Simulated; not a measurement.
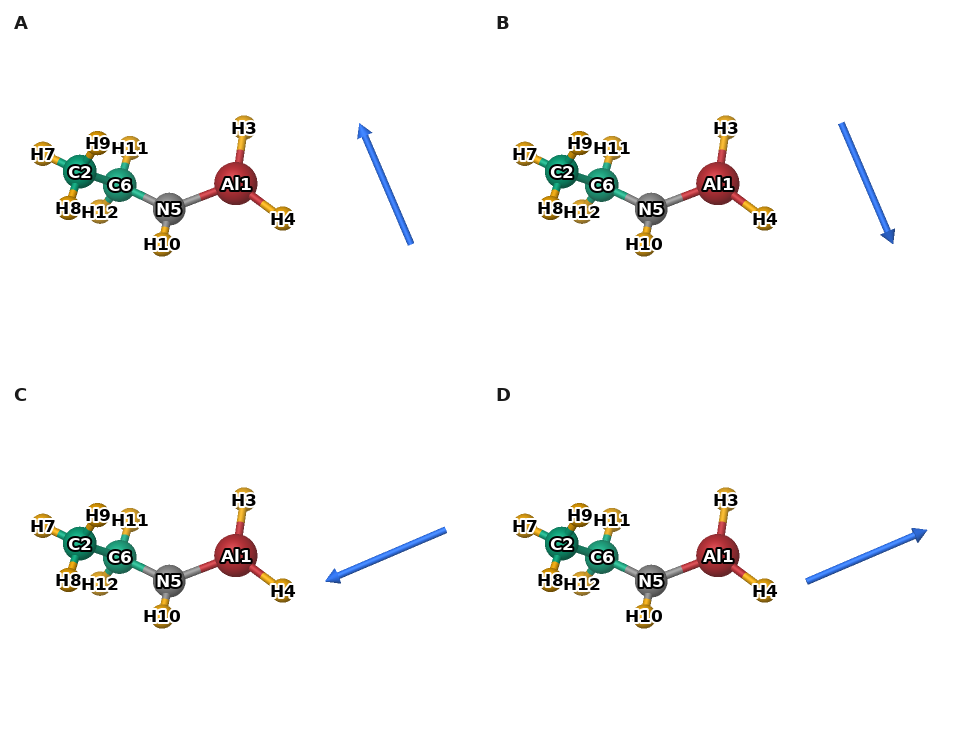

The same molecule four times, each with an arrow. Computed geometry: PBE0-D4/def2-TZVP optimisation. Level of theory: RKS PBE0-D4/def2-TZVP.

Which arrow points along the dipole moment, from the negative to the positive end?

Answer. C. The dipole moment is 1.25 D; it points from the side of H3, H4 to the side of H7, H8 (the outermost atoms at the two ends).

Cost: the PBE0-D4/def2-TZVP run behind this (12 atoms in its input) took 45 s on 4 threads of Arm Neoverse V2. The host was shared, and the program was a development build.
